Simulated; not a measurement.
# GaP (oS8 Cmcm): the structure under pressure

Aim: for GaP (oS8 Cmcm), follow the structure under pressure.

Computed with an electronic-structure code (DFT PBE, scalar-relativistic, plane waves, PAW, unless a step's input says otherwise).

### Step 1. Starting point

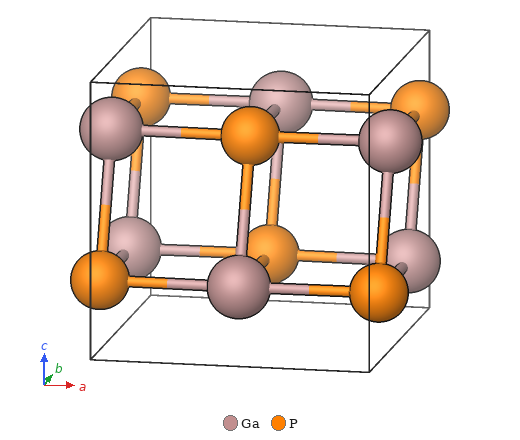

Start, viewed slightly off an axis; gallium pink, phosphorus orange. The cell drawn here is the conventional one.

As a file:

```xyz
4
Lattice="2.3500 -2.4750 0.0000 2.3500 2.4750 0.0000 0.0000 0.0000 4.7000" Properties=species:S:1:pos:R:3 pbc="T T T"
Ga    2.3500    0.7425    1.1750
Ga    2.3500   -0.7425    3.5250
P     2.3500   -1.6830    1.1750
P     2.3500    1.6830    3.5250
```

### Step 2. Cell and atoms relaxed at 24 GPa

input.yaml

```yaml
crystal:
  lattice:
    - [2.35, -2.475, 0.0]
    - [2.35, 2.475, 0.0]
    - [0.0, 0.0, 4.7]
  atoms:
    - { symbol: Ga, position: [0.35, 0.65, 0.25] }
    - { symbol: Ga, position: [0.65, 0.35, 0.75] }
    - { symbol: P, position: [0.84, 0.16, 0.25] }
    - { symbol: P, position: [0.16, 0.84, 0.75] }
scf:
  occupations: { method: gaussian, width: 0.1 }
output:
  forces: true
  stress: true
  eigenvalues: true
  write_density: true
  write_potential: true
  elf: true
  volumetric_format: npy
hamiltonian:
  xc: pbe
basis:
  ecutwfc: 500
kpoints:
  mp_grid: { grid: [14, 14, 12] }
relax:
  f_tol: 0.005
  max_steps: 60
  cell: { stress_tol: 0.05, p_target: 24 }
```

Started as:

```bash
$ dft run input.yaml --threads 4 --pin off --max-ram 10240MiB --backend cpu --events-out ev --progress --plain --runs-dir out
```

Output:

```text
Warning: RAYON_NUM_THREADS=4 ignored (pool sized by the plan → 4); use --threads N
Engine: dft, x86_64-unknown-linux-gnu
Pseudopotentials: kind: paw
Pseudopotential: Ga, paw, valence charge 13, recommended cutoff 420 eV (normal), Ga.paw
Pseudopotential: P, paw, valence charge 5, recommended cutoff 420 eV (normal), P.paw
Functional definition: PBE
  parameter kappa = 0.804
  parameter beta = 0.06672455060314922
  exchange = pbe_x(kappa = kappa, mu = beta*pi^2/3)
  correlation = pbe_c(beta = beta)
Crystal: 4 atoms, lattice volume = 54.673 Å³
Basis set: ecut = 500 eV, 1401 PW (Γ), exchange–correlation on 50×50×72 points (8 copies of the dense FFT grid, shifted against one another)
Bands: 22, of which v1, the nominal top of the filled ones, is band 18 counted from 1 (17 counted from 0)
Symmetry: 8 space group operations
Space group: Cmcm (ITA 63), of the structure as read, at distance tolerance 3.8e-5 Å
k-points: 399 of 2352
Non-local potential: Ga, projectors of the file, l = 0: 2, l = 1: 2, l = 2: 3, l = 3: 1
Non-local potential: P, projectors of the file, l = 0: 2, l = 1: 2, l = 2: 2
PAW form: soft (Blöchl's): semilocal exchange-correlation on the pseudo side does not see the compensation charge
PAW one-centre angular grid: Ga, 590 points (default); XC on 64 Gauss nodes
PAW one-centre angular grid: P, 110 points (default); XC on 64 Gauss nodes
Initial density: superposition of atomic densities (neutral atoms: chi_scale 0, normalization atom), corrected by the library's trained network
Initial wavefunctions: pseudopotential atomic-orbital guess
Functional: x = pbe(κ = 0.804, μ = 0.2195149727645171), c = pbe(β = 0.06672455060314922)
SCF iter   1: F=—  HF=-9076.327746 eV  |F-HF|=—  |Δ(HF+E_count)|=         —  Δρ=2.45e-3  dr2=2.81e-3  ethr=1.77e-3  ⟨swp⟩=5.6  Hψ=40255  notcnv=0
preconditioner: auto → Kerker (q_TF=auto, 2.545 Å⁻¹)  [metal: Δε(μ)=0.007 eV  Ē_g=14.263 eV  σ=0.100 eV  W_gap=0.04  n_scr=16 (ndim 8)  ℏωp=30.1 eV  f_vac=0.000  D(μ)=1.34/eV (n_scr^D=6)]
SCF iter   2: F=—  HF=-9076.327014 eV  |F-HF|=—  |Δ(HF+E_count)|=   7.31e-4  Δρ=1.47e-3  dr2=1.10e-3  ethr=7.79e-6  ⟨swp⟩=2.7  Hψ=18974  notcnv=0
SCF iter   3: F=—  HF=-9076.326800 eV  |F-HF|=—  |Δ(HF+E_count)|=   2.15e-4  Δρ=2.43e-4  dr2=2.91e-5  ethr=3.06e-6  ⟨swp⟩=2.0  Hψ=11849  notcnv=0
SCF iter   4: F=—  HF=-9076.326780 eV  |F-HF|=—  |Δ(HF+E_count)|=   1.99e-5  Δρ=1.79e-4  dr2=7.91e-6  ethr=8.07e-8  ⟨swp⟩=2.0  Hψ=15865  notcnv=0
SCF iter   5: F=—  HF=-9076.326781 eV  |F-HF|=—  |Δ(HF+E_count)|=   1.12e-6  Δρ=6.99e-5  dr2=1.53e-6  ethr=2.20e-8  ⟨swp⟩=2.0  Hψ=15561  notcnv=0
SCF iter   6: F=—  HF=-9076.326780 eV  |F-HF|=—  |Δ(HF+E_count)|=   1.22e-6  Δρ=3.32e-5  dr2=3.12e-7  ethr=4.25e-9  ⟨swp⟩=2.0  Hψ=12787  notcnv=0
SCF iter   7: F=-9076.326780 eV  HF=-9076.326780 eV  |F-HF|=5.42e-8  |Δ(HF+E_count)|=   1.58e-7  Δρ=1.15e-5  dr2=3.71e-8  ethr=2.78e-10  ⟨swp⟩=8.8  Hψ=60592  notcnv=0
SCF 1 converged in 7 iterations: F = -9076.326780 eV  dr2 = 3.71e-8
relax step   1: F+E_penalty+E_count = -9076.32677952 eV  Δ(F+E_penalty+E_count) = +0.000e0 eV  max|allowed force component| = 2.479e-1 eV/Å  Δτ_max = 0.0000 Å  P = +27.841 GPa  Ω = 54.673 Å³  (7 SCF iters, dr2 threshold 1.00e-7 eV, accepted)
Crystal: 4 atoms, lattice volume = 55.669 Å³
Basis set: ecut = 500 eV, 1429 PW (Γ), exchange–correlation on 50×50×72 points (8 copies of the dense FFT grid, shifted against one another)
Initial density: handed on by an earlier stage of this run
Initial wavefunctions: those handed on with the density
iter 1 solved again at ethr=7.22e-6 eV; its pass at ethr=3.10e-3 eV (dr2=2.60e-3 eV) is discarded
SCF iter   1: F=—  HF=-9076.525846 eV  |F-HF|=—  |Δ(HF+E_count)|=         —  Δρ=3.27e-3  dr2=2.65e-3  ethr=7.22e-6  ⟨swp⟩=1.6  Hψ=52900  notcnv=0
preconditioner: auto → Kerker (q_TF=auto, 2.537 Å⁻¹)  [metal: Δε(μ)=0.002 eV  Ē_g=14.210 eV  σ=0.100 eV  W_gap=0.01  n_scr=16 (ndim 8)  ℏωp=29.9 eV  f_vac=0.000  D(μ)=1.25/eV (n_scr^D=6)]
SCF iter   2: F=—  HF=-9076.525532 eV  |F-HF|=—  |Δ(HF+E_count)|=   3.15e-4  Δρ=1.84e-3  dr2=9.62e-4  ethr=7.22e-6  ⟨swp⟩=1.0  Hψ=8778  notcnv=0
SCF iter   3: F=—  HF=-9076.525386 eV  |F-HF|=—  |Δ(HF+E_count)|=   1.46e-4  Δρ=2.31e-4  dr2=2.35e-5  ethr=2.67e-6  ⟨swp⟩=2.6  Hψ=16227  notcnv=0
SCF iter   4: F=—  HF=-9076.525381 eV  |F-HF|=—  |Δ(HF+E_count)|=   5.24e-6  Δρ=1.45e-4  dr2=6.67e-6  ethr=6.51e-8  ⟨swp⟩=2.0  Hψ=15976  notcnv=0
SCF iter   5: F=—  HF=-9076.525379 eV  |F-HF|=—  |Δ(HF+E_count)|=   2.27e-6  Δρ=5.51e-5  dr2=1.15e-6  ethr=1.85e-8  ⟨swp⟩=2.0  Hψ=12781  notcnv=0
SCF iter   6: F=-9076.525378 eV  HF=-9076.525378 eV  |F-HF|=6.81e-8  |Δ(HF+E_count)|=   3.52e-7  Δρ=1.32e-5  dr2=6.92e-8  ethr=1.11e-9  ⟨swp⟩=9.5  Hψ=79242  notcnv=0
SCF 2 converged in 6 iterations: F = -9076.525378 eV  dr2 = 6.92e-8
  Residual-converged pass: ⟨swp⟩=1.0  Hψ=10378  notcnv=0  max |occ|·‖R‖ = 7.1e-9 eV (tolerance 1.0e-8 eV)  dr2=6.92e-8  dr2_onsite=5.68e-8  max |Δocc| = 1.7e-10
relax step   2: F+E_penalty+E_count = -9076.52537822 eV  Δ(F+E_penalty+E_count) = -1.986e-1 eV  max|allowed force component| = 1.725e-1 eV/Å  Δτ_max = 0.0261 Å  P = +24.444 GPa  Ω = 55.669 Å³  energy of the carried Pulay correction = -1.455e-4 eV  (6 SCF iters, dr2 threshold 4.00e-7 eV, accepted)
Crystal: 4 atoms, lattice volume = 56.070 Å³
Basis set: ecut = 500 eV, 1445 PW (Γ), exchange–correlation on 50×50×72 points (8 copies of the dense FFT grid, shifted against one another)
iter 1 solved again at ethr=3.03e-5 eV; its pass at ethr=3.10e-3 eV (dr2=1.09e-2 eV) is discarded
SCF iter   1: F=—  HF=-9076.622417 eV  |F-HF|=—  |Δ(HF+E_count)|=         —  Δρ=6.75e-3  dr2=1.09e-2  ethr=3.03e-5  ⟨swp⟩=2.1  Hψ=57559  notcnv=0
preconditioner: auto → Kerker (q_TF=auto, 2.534 Å⁻¹)  [metal: Δε(μ)=0.019 eV  Ē_g=14.206 eV  σ=0.100 eV  W_gap=0.11  n_scr=16 (ndim 8)  ℏωp=29.8 eV  f_vac=0.000  D(μ)=1.16/eV (n_scr^D=6)]
SCF iter   2: F=—  HF=-9076.621062 eV  |F-HF|=—  |Δ(HF+E_count)|=   1.35e-3  Δρ=3.79e-3  dr2=4.01e-3  ethr=3.03e-5  ⟨swp⟩=1.0  Hψ=8778  notcnv=0
SCF iter   3: F=—  HF=-9076.620553 eV  |F-HF|=—  |Δ(HF+E_count)|=   5.09e-4  Δρ=4.99e-4  dr2=1.00e-4  ethr=1.11e-5  ⟨swp⟩=3.0  Hψ=16242  notcnv=0
SCF iter   4: F=—  HF=-9076.620562 eV  |F-HF|=—  |Δ(HF+E_count)|=   9.03e-6  Δρ=2.43e-4  dr2=2.08e-5  ethr=2.78e-7  ⟨swp⟩=2.0  Hψ=15987  notcnv=0
SCF iter   5: F=—  HF=-9076.620532 eV  |F-HF|=—  |Δ(HF+E_count)|=   2.94e-5  Δρ=7.69e-5  dr2=1.74e-6  ethr=5.78e-8  ⟨swp⟩=2.0  Hψ=16013  notcnv=0
SCF iter   6: F=-9076.620533 eV  HF=-9076.620533 eV  |F-HF|=3.86e-8  |Δ(HF+E_count)|=   4.43e-7  Δρ=2.52e-5  dr2=2.50e-7  ethr=1.11e-9  ⟨swp⟩=11.9  Hψ=79161  notcnv=0
SCF 3 converged in 6 iterations: F = -9076.620533 eV  dr2 = 2.50e-7
  Residual-converged pass: ⟨swp⟩=1.1  Hψ=10419  notcnv=0  max |occ|·‖R‖ = 7.1e-9 eV (tolerance 1.0e-8 eV)  dr2=2.50e-7  dr2_onsite=1.42e-8  max |Δocc| = 1.1e-9
relax step   3: F+E_penalty+E_count = -9076.62053297 eV  Δ(F+E_penalty+E_count) = -9.515e-2 eV  max|allowed force component| = 7.718e-2 eV/Å  Δτ_max = 0.0565 Å  P = +23.867 GPa  Ω = 56.070 Å³  energy of the carried Pulay correction = -2.034e-4 eV  (6 SCF iters, dr2 threshold 4.00e-7 eV, accepted)
[... 9 lines left out ...]
relax step   4: F+E_penalty+E_count = -9076.65910510 eV  Δ(F+E_penalty+E_count) = -3.857e-2 eV  max|allowed force component| = 1.273e-2 eV/Å  Δτ_max = 0.0307 Å  P = +23.671 GPa  Ω = 56.302 Å³  energy of the carried Pulay correction = -2.367e-4 eV  (5 SCF iters, dr2 threshold 4.00e-7 eV, accepted)
[... 10 lines left out ...]
relax step   5: F+E_penalty+E_count = -9076.65775867 eV  Δ(F+E_penalty+E_count) = +1.346e-3 eV  max|allowed force component| = 1.969e-2 eV/Å  Δτ_max = 0.0143 Å  P = +23.957 GPa  Ω = 56.284 Å³  energy of the carried Pulay correction = -2.341e-4 eV  (5 SCF iters, dr2 threshold 4.00e-7 eV, accepted)
[... 9 lines left out ...]
relax step   6: F+E_penalty+E_count = -9076.66509938 eV  Δ(F+E_penalty+E_count) = -7.341e-3 eV  max|allowed force component| = 2.285e-2 eV/Å  Δτ_max = 0.0151 Å  P = +23.890 GPa  Ω = 56.331 Å³  energy of the carried Pulay correction = -2.409e-4 eV  (5 SCF iters, dr2 threshold 1.52e-7 eV, accepted)
[... 7 lines left out ...]
relax step   7: F+E_penalty+E_count = -9076.65968104 eV  Δ(F+E_penalty+E_count) = +5.418e-3 eV  max|allowed force component| = 1.993e-3 eV/Å  Δτ_max = 0.0020 Å  P = +24.029 GPa  Ω = 56.294 Å³  energy of the carried Pulay correction = -2.356e-4 eV  (3 SCF iters, dr2 threshold 2.32e-7 eV, accepted)
Basis set: ecut = 500 eV, 1445 PW (Γ), exchange–correlation on 54×54×72 points (8 copies of the dense FFT grid, shifted against one another)
Initial wavefunctions: pseudopotential atomic-orbital guess (no wavefunctions were taken with the density)
iter 1 solved again at ethr=1.38e-7 eV; its pass at ethr=3.10e-3 eV (dr2=4.95e-5 eV) is discarded
SCF iter   1: F=—  HF=-9076.659877 eV  |F-HF|=—  |Δ(HF+E_count)|=         —  Δρ=1.78e-4  dr2=6.65e-7  ethr=1.38e-7  ⟨swp⟩=3.1  Hψ=65685  notcnv=0
preconditioner: auto → Kerker (q_TF=auto, 2.532 Å⁻¹)  [metal: Δε(μ)=0.008 eV  Ē_g=14.214 eV  σ=0.100 eV  W_gap=0.04  n_scr=16 (ndim 8)  ℏωp=29.7 eV  f_vac=0.000  D(μ)=1.20/eV (n_scr^D=6)]
SCF iter   2: F=—  HF=-9076.659941 eV  |F-HF|=—  |Δ(HF+E_count)|=   6.34e-5  Δρ=9.42e-5  dr2=3.78e-7  ethr=1.85e-9  ⟨swp⟩=2.0  Hψ=13478  notcnv=0
SCF iter   3: F=—  HF=-9076.659960 eV  |F-HF|=—  |Δ(HF+E_count)|=   1.91e-5  Δρ=1.84e-5  dr2=2.22e-8  ethr=1.05e-9  ⟨swp⟩=2.0  Hψ=13540  notcnv=0
SCF iter   4: F=—  HF=-9076.659960 eV  |F-HF|=—  |Δ(HF+E_count)|=   6.22e-7  Δρ=6.02e-6  dr2=4.32e-9  ethr=6.16e-11  ⟨swp⟩=2.0  Hψ=15929  notcnv=0
SCF iter   5: F=—  HF=-9076.659960 eV  |F-HF|=—  |Δ(HF+E_count)|=   7.71e-8  Δρ=9.21e-7  dr2=3.20e-10  ethr=1.20e-11  ⟨swp⟩=2.0  Hψ=15767  notcnv=0
SCF iter   6: F=-9076.659960 eV  HF=-9076.659960 eV  |F-HF|=7.28e-12  |Δ(HF+E_count)|=  8.62e-10  Δρ=1.47e-7  dr2=9.18e-12  ethr=1.00e-12  ⟨swp⟩=5.1  Hψ=49060  notcnv=0
SCF 8 converged in 6 iterations: F = -9076.659960 eV  dr2 = 9.18e-12
relax step   8: F+E_penalty+E_count = -9076.65996046 eV  Δ(F+E_penalty+E_count) = -2.794e-4 eV  max|allowed force component| = 2.062e-3 eV/Å  Δτ_max = 0.0000 Å  P = +24.033 GPa  Ω = 56.294 Å³  stress off target by 4.91e-2 GPa  SCF on the basis re-selected at this cell (its energy is not comparable with the rows above)  (6 SCF iters)
basis re-selected at this cell: Δ(F+E_penalty+E_count) = -2.794e-4 eV, ΔP = +0.005 GPa vs the last step (what re-selecting the basis moved, of the pressure what is left beyond the Pulay correction that the steps carried, after the strain that the cell walked since its last selection, with what the two solves' SCF thresholds leave and, on support functions, any second-order correction that the steps lacked; it is no measure of the basis error at this ecutwfc). The dense FFT grid was sized anew with the basis: this SCF ran on 27×27×36 points, the steps before it on 25×25×36, so part of this shift can come from that change (see relax.cell in the input reference). This SCF's stress stands 4.91e-2 GPa from its target on what of the cell is left free (relax.cell.stress_tol is 5.00e-2 GPa) and its largest allowed force component is 2.06e-3 eV/Å (relax.f_tol is 5.00e-3 eV/Å): within both
SCF converged after 6 iterations
Free energy (F): -9076.659960 eV
Harris-Foulkes:  -9076.659960 eV  (|F-HF|=7.28e-12)
Internal energy: -9076.653973 eV  (E = F + TS)
E sigma→0 (E₀):  -9076.656967 eV
Entropy (-TS):   -0.005988 eV (-1.497 meV/atom)
Fermi energy:    12.618752 eV
--- Per-component energies (eV) ---
  E_band       = 55.546488
  E_kinetic    = 383.396836
  E_local      = -3681.792733  (includes V_loc(G=0)·N_el)
  E_nonlocal   = 919.240764
  E_hartree    = 1758.584649
  E_xc         = -266.934475
  E_vxc        = -245.371697  (∫ρ·V_xc dr)
  E_paw        = -5116.327771  (= ΣΔE_a)
  E_vpaw       = -837.095859  (= ΣTr[D̂ρ^β])
  E_aug_tail   = -0.000076  (compensation charges beyond the density's cutoff)
  E_ewald      = -3072.821168
  E_smearing   = -0.005988  (= −TS)
  E_closure    = 0.000000  (closes the sum)
  Σ components = -9076.659960   (vs F -9076.659960, Δ=0.00e0)
--- Forces (eV/Å), atoms counted from 1 ---
  atom   1  Ga    -0.00000000     0.00096505     0.00000000
  atom   2  Ga     0.00000000    -0.00096505    -0.00000000
  atom   3  P     -0.00000000    -0.00206196     0.00000000
  atom   4  P      0.00000000     0.00206196    -0.00000000
  max |Σ_I F_I| component: 0.00e0 eV/Å
--- Stress (GPa, compression-positive) ---
       24.019936       0.000000      -0.000000
        0.000000      24.031490       0.000000
       -0.000000       0.000000      24.049055
  P = ⅓ Tr σ = 24.0335 GPa (240.335 kbar)
--- Band table (eV; the first three rows and the last of 399) ---
  k-point 0: bands = ["-2.8588", "-2.5894", "-2.5451", "-2.5338", "-2.5235", "-2.4806", "-2.4733", "-2.4664", "-2.4421", "-2.3779", "-2.3667", "3.0510", "5.2903", "8.9246", "9.0269", "9.0687", "11.4068", "12.9013", "13.3825", "15.5213", "15.9906", "17.9724"]
  k-point 1: bands = ["-2.8542", "-2.5661", "-2.5424", "-2.5351", "-2.5077", "-2.4837", "-2.4718", "-2.4694", "-2.4390", "-2.3769", "-2.3634", "2.6735", "5.7035", "8.9636", "9.1047", "9.1081", "11.3716", "12.6144", "13.2233", "15.8519", "15.9250", "18.1659"]
  k-point 2: bands = ["-2.8406", "-2.5691", "-2.5381", "-2.5348", "-2.4919", "-2.4779", "-2.4671", "-2.4306", "-2.4038", "-2.3750", "-2.3368", "1.9343", "6.5273", "9.0783", "9.2113", "9.3707", "11.2637", "12.0081", "12.8250", "15.7884", "16.5471", "18.2391"]
  k-point 398: bands = ["-2.7966", "-2.7966", "-2.5708", "-2.5708", "-2.4527", "-2.4527", "-2.4270", "-2.4270", "-2.3641", "-2.3641", "2.9472", "2.9472", "5.7786", "5.7786", "6.5035", "6.5035", "6.7522", "6.7522", "15.8873", "15.8873", "18.4023", "18.4023"]
--- Relaxed structure (7 steps of the walk, 7 accepted, 1 SCFs on fresh bases) ---
  F+E_penalty+E_count = -9076.65996046 eV   max|allowed force component| = 2.062e-3 eV/Å   (the final SCF, on the basis selected at the relaxed cell)
  cell:  # Å, volume = 56.2941 Å³
    - [2.4095776117866814, -2.49405760373375, 3.1664169543694034e-33]
    - [2.4095776117866814, 2.49405760373375, -8.890324525729479e-33]
    - [-5.723907571360075e-33, -1.144781514272015e-32, 4.683664550541475]
  atoms:
    - { symbol: Ga, position: [0.3225270860140156, 0.6774729139859844, 0.25] }
    - { symbol: Ga, position: [0.6774729139859844, 0.3225270860140156, 0.75] }
    - { symbol: P, position: [0.8142205705918484, 0.18577942940815156, 0.25] }
    - { symbol: P, position: [0.18577942940815156, 0.8142205705918484, 0.75] }
```

Wall time 63 s (4 threads of Intel Xeon Platinum 8488C (Sapphire Rapids), shared host); peak memory 0.84 GiB.

The steps of the relaxation:

```
step  energy from step 1 (eV/cell)  largest force component (eV/Å)  pressure (GPa)  volume (Å³)
   1                        0.0000                          0.2479           27.84        54.67
   2                       -0.1986                          0.1725           24.44        55.67
   3                       -0.2938                          0.0772           23.87        56.07
   4                       -0.3323                          0.0127           23.67        56.30
   5                       -0.3310                          0.0197           23.96        56.28
   6                       -0.3383                          0.0228           23.89        56.33
   7                       -0.3329                          0.0020           24.03        56.29
   8                       -0.3332                          0.0021           24.03        56.29
```

Step 1 is the start. Step 8 repeats the geometry before it on a plane-wave basis chosen anew for that cell, so its energy need not be comparable with the rows above.

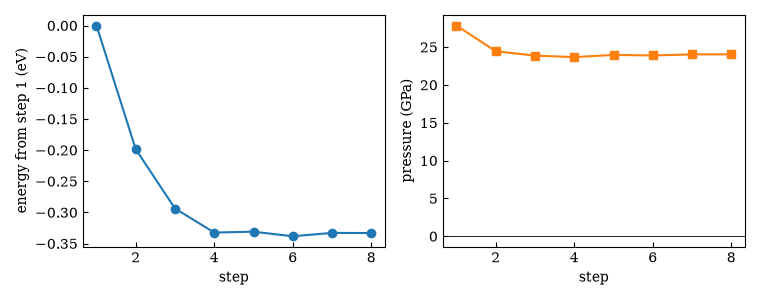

Energy and pressure along the relaxation.

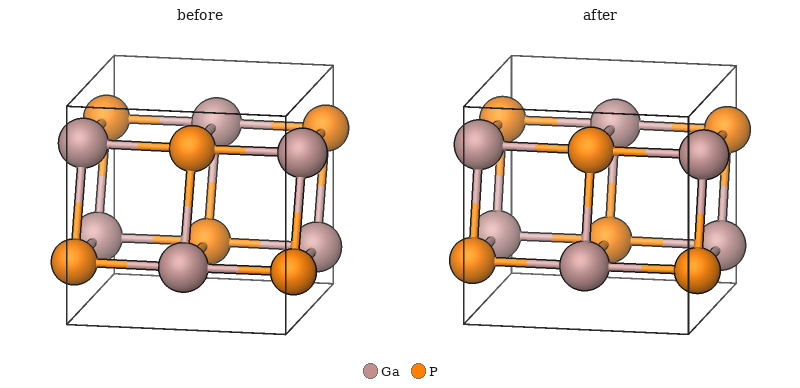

Before and after, at one scale.

Lengths and angles in the start's conventional setting:

«Before» is this run's own start.

|  | before | after | change |
| --- | --- | --- | --- |
| a (Å) | 4.700 | 4.819 | +2.5 % |
| b (Å) | 4.950 | 4.988 | +0.8 % |
| c (Å) | 4.700 | 4.684 | -0.3 % |
| volume (Å³/atom) | 13.67 | 14.07 | +3.0 % |
| shortest distance (Å) | 2.351 | 2.410 | +2.5 % |
| space group (0.01 Å) | Cmcm | Cmcm | same |

The run keeps the 8 symmetry operations of the start, so it could not have lowered the symmetry.

Axes a, b and c in the maps are those of this run's conventional cell (a, b, c = 4.819, 4.988, 4.684 Å).

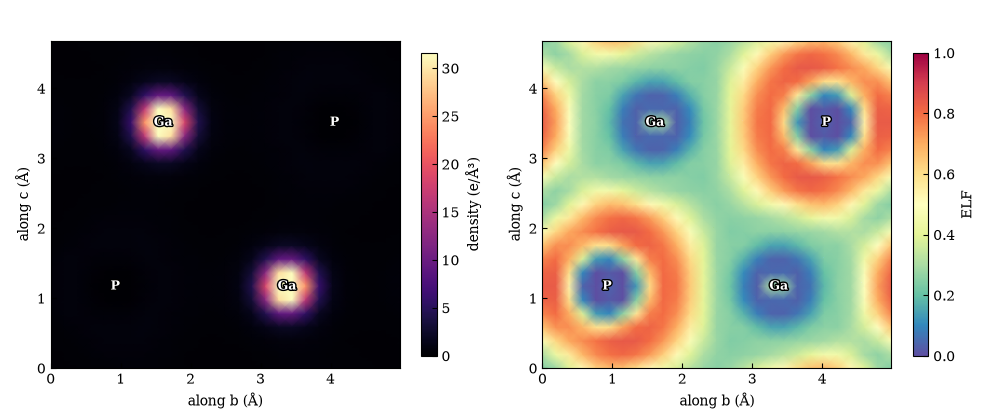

Density (left) and ELF (right) in a lattice plane of the grid's cell (edges 4.99 and 4.68 Å, at 0.000 of the third edge), which holds Ga and P. Only atoms in the plane are labelled; the density scale stops at 31.61 e/Å³. Both are smooth fields of the valence electrons: close to the nuclei they are not physical.

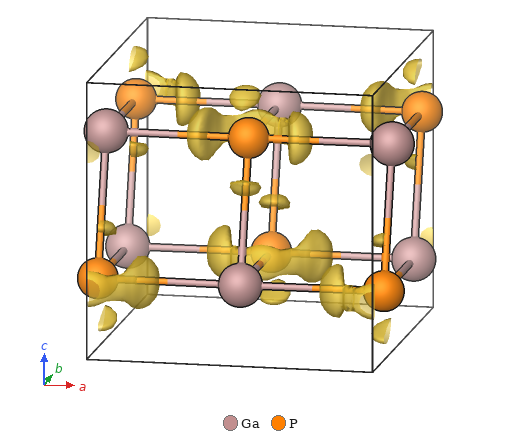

Surface of ELF = 0.82, drawn in one cell.

Maxima of ELF outside the ion cores: 0.88 on the P–Ga line, 0.8 Å from P.

(Continued in part 2 of 3.)
